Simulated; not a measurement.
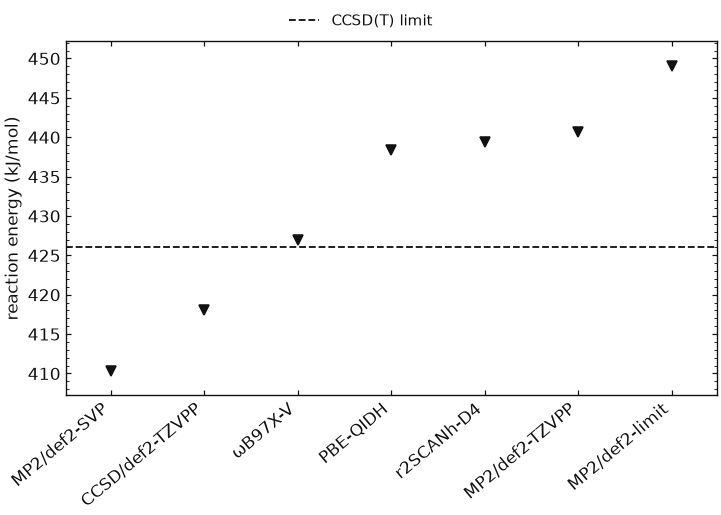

Electronic reaction energy of C₂H₈FNSi (C[Si](C)(N)F) → CH₃F (CF) + CH₅NSi (C[Si]N) [singlet] (SMILES in brackets) at several levels (functionals in def2-TZVPP unless a basis is named), isolated molecules at PBE0-D4 triple-zeta geometries, minima by their frequencies, no zero-point or thermal terms. The line is frozen-core CCSD(T) at the basis limit (MP2 extrapolated from triple and quadruple zeta, plus CCSD(T) less MP2 in a smaller set). PBE-QIDH holds a correlation term that converges slowly with the basis, so part of the distance to the limit is basis error. No dispersion term is added to PBE-QIDH. The distance of MP2/def2-SVP, CCSD/def2-TZVPP and MP2/def2-TZVPP to the limit includes basis error. The limit lies 8.4 kJ/mol from CCSD(T)/def2-TZVPP, so the line itself is uncertain by a part of that.

### Which level comes closest to the line (CCSD(T) limit), and which misses most?

Closest ωB97X-V (426.9 kJ/mol), against 426.1 kJ/mol; farthest MP2/def2-limit (449.1 kJ/mol).

### What range do the values span, the line included?

From 410.3 kJ/mol (MP2/def2-SVP) to 449.1 kJ/mol (MP2/def2-limit).
